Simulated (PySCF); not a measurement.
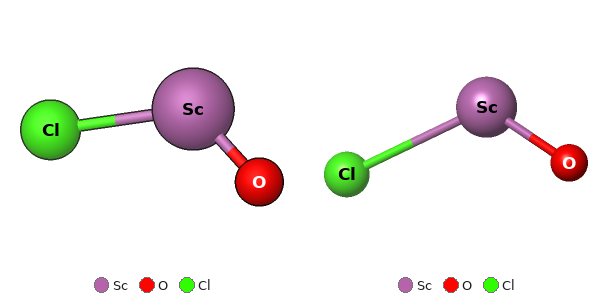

Two views of one molecule.

The species is neutral and a spin singlet. Computed geometry: PBE0/def2-TZVP optimisation.

### Which formula does it have?

ScClO, 3 atoms: 1 scandium, 1 chlorine and 1 oxygen.

### Count the bonded pairs by element.

1 O–Sc, 1 Cl–Sc. Sticks follow a distance rule.

The search tried a few shapes and spins; others may lie lower.

Cost: the run behind this (3 atoms in its input) needed 34 s on 4 threads (processor not recorded).
